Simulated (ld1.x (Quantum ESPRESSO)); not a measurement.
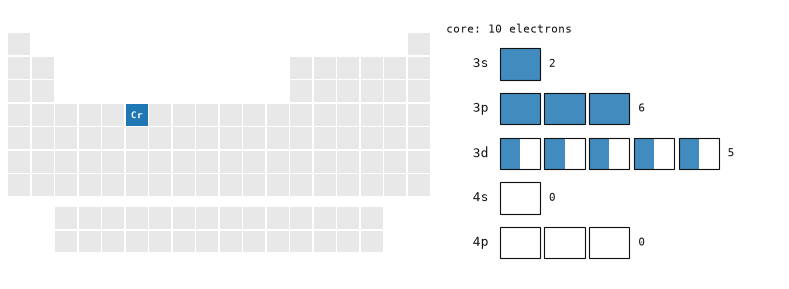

*Left, the place of chromium in the periodic table; right, the valence shells of the reference configuration: a box for each of the 2l + 1 orbitals, shaded by the share of the shell that is filled, with the electron count at the right.*

# Run report: Cr, pseudopotential generation

- system: chromium (Cr, Z = 24), core [Ne], reference valence 3s2 3p6 3d5 4s0 4p0 (an ion of charge +1), valence charge 14.
- method: ultrasoft potential, PBEsol, scalar-relativistic, made with ld1.x (Quantum ESPRESSO) 7.5

### Input
```
 &input
   title='Cr', zed=24., rel=1, dft='PBESOL', iswitch=3,
   config='[Ar] 3d5 4s0 4p0 4f-2',
   nld=4, rlderiv=2.05, eminld=-8.0, emaxld=5.0, deld=0.04
 /
 &inputp
   pseudotype=3, tm=.true., lloc=-1, rcloc=1.35,
   nlcc=.true., new_core_ps=.true., rcore=1.40,
   which_augfun='PSQ', rmatch_augfun=1.05,
   file_pseudopw='Cr.UPF', file_wfcaegen='ae.wfc', file_wfcncgen='nc.wfc', file_beta='beta', file_chi='chi', file_wfcusgen='us.wfc'
 /
8
3S  1  0   2.00   0.00  1.20  1.35  0.0
4S  2  0   0.00   0.00  1.20  1.35  0.0
3P  2  1   6.00   0.00  1.35  1.90  0.0
4P  3  1   0.00   0.00  1.35  1.90  0.0
3D  3  2   5.00   0.00  1.25  1.65  0.0
3D  3  2   0.00  -0.05  1.25  1.65  0.0
4F  4  3  -2.00   0.05  1.55  1.85  0.0
4F  4  3  -2.00   2.55  1.55  1.85  0.0
 &test
   configts(1)='3s2 3p6 3d5 4s0 4p0'
 /
```

Hardware: 1 CPU thread, shared host.

Launched with:
```bash
ld1.x < Cr.in > Cr.out
```

### The program's output
```
     Program LD1 v.7.5
     --------------------------- All-electron run ----------------------------

     Cr
     scalar relativistic calculation

     atomic number is 24.00
     dft =PBESOL   lsd =0 sic =0 latt =0  beta=0.20 tr2=1.0E-14
     Exchange-correlation= PBESOL
                           (   1   4  10   8   0   0   0)
     mesh =1183 r(mesh) =  99.18097 a.u. xmin = -7.00 dx = 0.01250
     1 Ry =  13.60569312 eV, c = 137.03599908

     n l     nl                  e(Ry)          e(Ha)          e(eV)
     1 0     1S 1( 2.00)      -432.2705      -216.1353     -5881.3402
     2 0     2S 1( 2.00)       -49.4685       -24.7342      -673.0528
     2 1     2P 1( 6.00)       -41.6757       -20.8379      -567.0268
     3 0     3S 1( 2.00)        -5.9327        -2.9664       -80.7185
     3 1     3P 1( 6.00)        -3.8459        -1.9230       -52.3265
     3 2     3D 1( 5.00)        -0.7235        -0.3617        -9.8434
     4 0     4S 1( 0.00)        -0.7234        -0.3617        -9.8418
     4 1     4P 1( 0.00)        -0.4309        -0.2154        -5.8620

     final scf error:  5.3E-15 reached in  33 iterations

     Etot =   -2098.401970 Ry,   -1049.200985 Ha,  -28550.213258 eV

     Ekin =    2119.400774 Ry,    1059.700387 Ha,   28835.916539 eV
     Encl =   -4998.577630 Ry,   -2499.288815 Ha,  -68009.113287 eV
     Eh   =     875.566520 Ry,     437.783260 Ha,   11912.689379 eV
     Exc  =     -94.791634 Ry,     -47.395817 Ha,   -1289.705888 eV

     normalization and overlap integrals

     s(1S/1S) =  1.000000  <r> =   0.0636  <r2> =    0.0054  r(max) =   0.0417
     s(2S/2S) =  1.000000  <r> =   0.2934  <r2> =    0.1017  r(max) =   0.2428
     s(2P/2P) =  1.000000  <r> =   0.2600  <r2> =    0.0832  r(max) =   0.1988
     s(3S/3S) =  1.000000  <r> =   0.9042  <r2> =    0.9453  r(max) =   0.7764
     s(3P/3P) =  1.000000  <r> =   0.9689  <r2> =    1.1103  r(max) =   0.7961
     s(3D/3D) =  1.000000  <r> =   1.4123  <r2> =    2.7153  r(max) =   0.8369
     s(4S/4S) =  1.000000  <r> =   3.0594  <r2> =   10.7287  r(max) =   2.5778
     s(4P/4P) =  1.000000  <r> =   3.9396  <r2> =   17.9093  r(max) =   3.2689

     ------------------------ End of All-electron run ------------------------

     --------------------- Generating US pseudopotential ---------------------

      Generating local potential from pseudized AE potential:
      Matching radius rcloc =   1.3500

      Local pseudo, rcloc= 1.346 Estimated cut-off energy=    13.40 Ry

      Computing core charge for nlcc:

       r > 1.41 : true rho core
      Core charge pseudized with two Bessel functions
      Integrated core pseudo-charge :   0.00
      Wfc-us  3S rcutus= 1.346  Estimated cut-off energy=    29.06 Ry
      Wfc-us  4S rcutus= 1.346  Estimated cut-off energy=    57.27 Ry
      Wfc-us  3P rcutus= 1.910  Estimated cut-off energy=    23.70 Ry
      Wfc-us  4P rcutus= 1.910  Estimated cut-off energy=    45.16 Ry
      Wfc-us  3D rcutus= 1.644  Estimated cut-off energy=    42.48 Ry
      Wfc-us  3D rcutus= 1.644  Estimated cut-off energy=    48.19 Ry
      Wfc-us  4F rcutus= 1.863  Estimated cut-off energy=    40.28 Ry
      Wfc-us  4F rcutus= 1.863  Estimated cut-off energy=    42.59 Ry

     Q pseudized with Bessel functions
     Expected ecutrho=     585.2628 due to l1=  3   l2=  3

 %%%%%%%%%%%%%%%%%%%%%%%%%%%%%%%%%%%%%%%%%%%%%%%%%%%%%%%%%%%%%%%%%%%%%%%%%%%%%%
     Error in routine chargeps (1):
     negative rho
 %%%%%%%%%%%%%%%%%%%%%%%%%%%%%%%%%%%%%%%%%%%%%%%%%%%%%%%%%%%%%%%%%%%%%%%%%%%%%%

     stopping ...
```

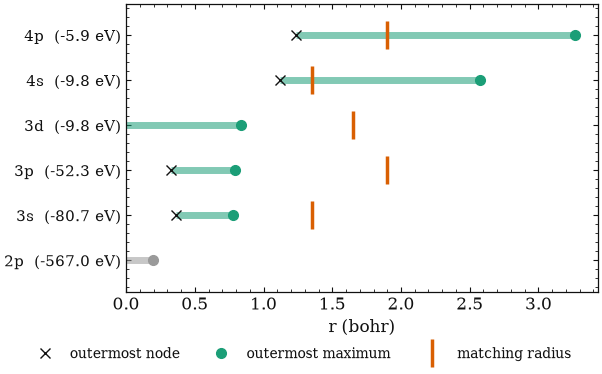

*Outer shells of the all-electron reference atom: each bar runs from the outermost node (or the nucleus) to the outermost maximum of u(r); the tick is the radius chosen for the pseudo-wave. Shells without a tick have no pseudo-wave of their own. Levels, nodes and maxima are from ld1.x, scalar-relativistic.*

- Radii against the shells: 3s: 1.35 bohr, outside the maximum; 3p: 1.90 bohr, outside the maximum; 3d: 1.65 bohr, outside the maximum; 4s: 1.35 bohr, between node and maximum; 4p: 1.90 bohr, between node and maximum.

### What the run reported

- outcome: ended with an error

### What went wrong

The generator stopped with the message “chargeps: negative rho”. In words: the spherical valence density built from the smooth waves and the augmentation charge turned negative at some radius.

Timing: the run behind this lasted 0.12 s of wall time on one thread (processor not recorded).
